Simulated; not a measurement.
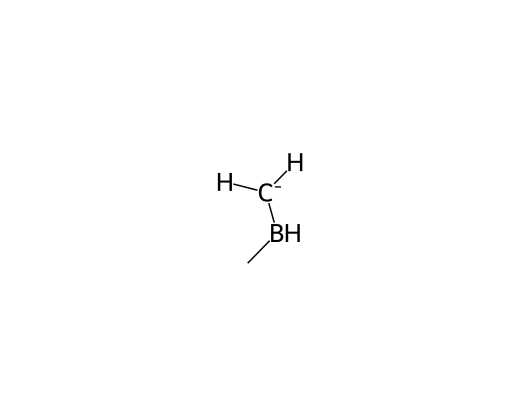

Figure made from data computed with an electronic-structure code.

A structural formula. State: charge −1, singlet.

Transcribe the drawing into SMILES.

Answer. [CH2-]BC

Give the formula, hydrogens included.

Answer. C2H6B, charge -1.

An optimisation with PBE0-D4/def2-TZVPD gave a structure of which point group?

Answer. Cs.

Run time: the PBE0-D4/def2-TZVPD relaxation behind this (9 atoms in its input) took 18 s on 2 threads of Arm Neoverse V1. The host was shared with other jobs. The program was a development build.
